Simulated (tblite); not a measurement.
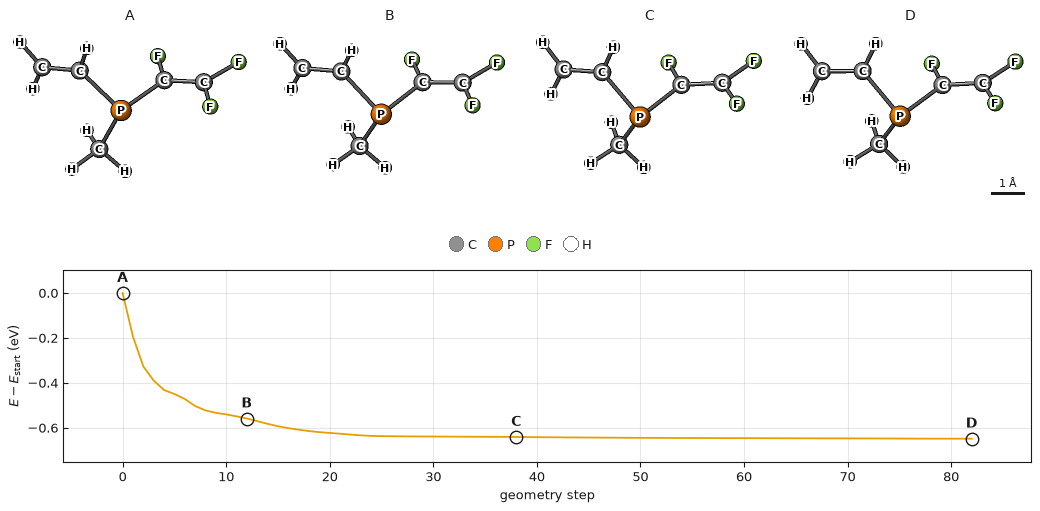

Frames of a relaxation of C$_{5}$H$_{6}$F$_{3}$P, marked on the history of the run. Style: ball-and-stick. Shown at a tilt.

Computed with GFN2-xTB geometry optimisation, gas phase in tblite. 

Question: What happens along the run?

Answer: The atom that moves furthest after the best rigid fit is an H atom (0.54 Å). Largest moves by element: H 0.54 Å, F 0.33 Å, P 0.25 Å, C 0.21 Å. Near-neighbour distances that change, for instance: C–F 1.375 → 1.326 Å, C–H 1.123 → 1.088 Å, C–H 1.108 → 1.078 Å, C–P 1.865 → 1.847 Å. Bond angles that change, for instance: C–P–C 106.1° → 94.9°, C–P–C 106.8° → 96.5°, C–P–C 110.0° → 100.9°. Groups turn about C–P by about 25°. Over 82 geometry steps the energy falls by 0.648 eV. The run took 0.54 s on 1 thread of Arm Neoverse V1 (shared host). From step 0 to 12: an F atom moves most (0.22 Å), energy −0.558 eV. From step 12 to 38: an H atom moves most (0.22 Å), energy −0.082 eV. From step 38 to 82: an H atom moves most (0.29 Å), energy −0.008 eV.
